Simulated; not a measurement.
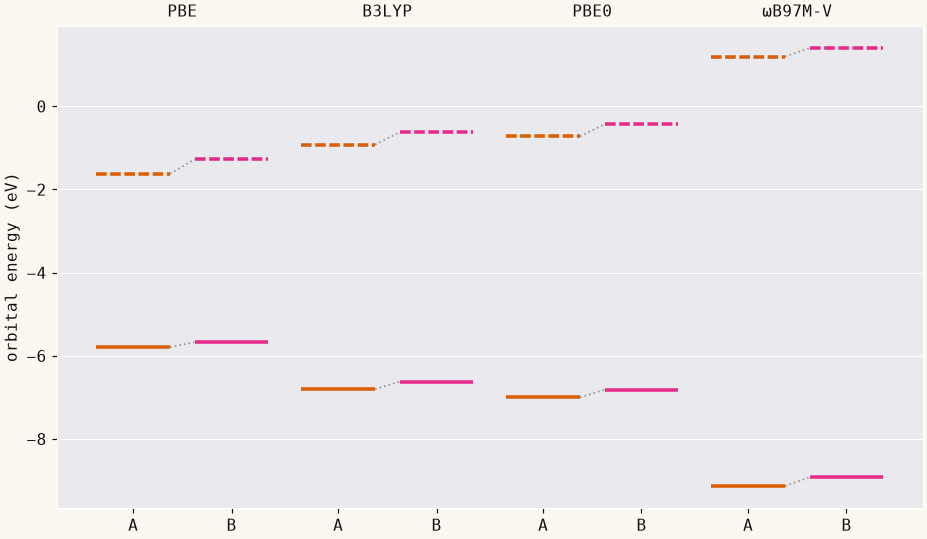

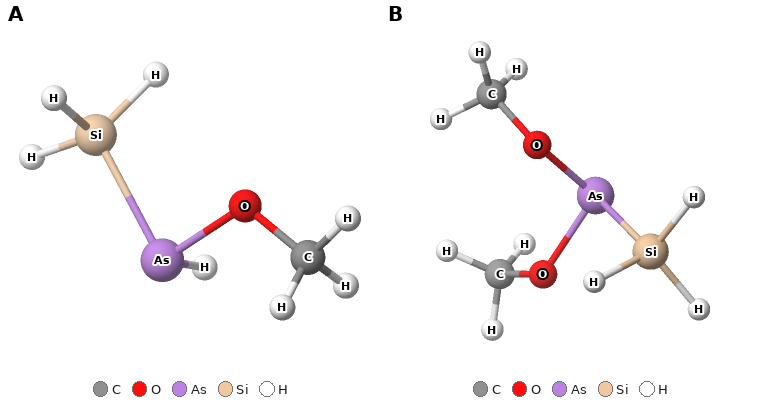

One change: A, CH₇AsOSi (SMILES CO[AsH][SiH3]), becomes B, C₂H₉AsO₂Si (SMILES CO[As]([SiH3])OC). H on As is replaced by CH₃O (bound through O). HOMO (solid) and LUMO (dashed) computed in def2-TZVPP at PBE0-D4/def2-TZVP geometries, both minima by their frequencies, gas phase. Empty levels above zero depend strongly on the basis.

### What does the change do to HOMO and LUMO?

PBE: the HOMO rises by 0.12 eV, the LUMO rises by 0.35 eV, and the separation goes from 4.17 to 4.40 eV. B3LYP: the HOMO rises by 0.18 eV, the LUMO rises by 0.30 eV, and the separation goes from 5.88 to 6.00 eV. PBE0: the HOMO rises by 0.19 eV, the LUMO rises by 0.30 eV, and the separation goes from 6.28 to 6.39 eV. ωB97M-V: the HOMO rises by 0.22 eV, the LUMO rises by 0.20 eV, and the separation goes from 10.33 to 10.32 eV.

### Do the functionals agree on the effect?

They agree on the direction for both levels; the HOMO shift lies between 0.12 and 0.22 eV and the LUMO shift between 0.20 and 0.35 eV, while the separations themselves differ by up to 6.2 eV between functionals.

Caveats: one conformer of each flexible molecule.
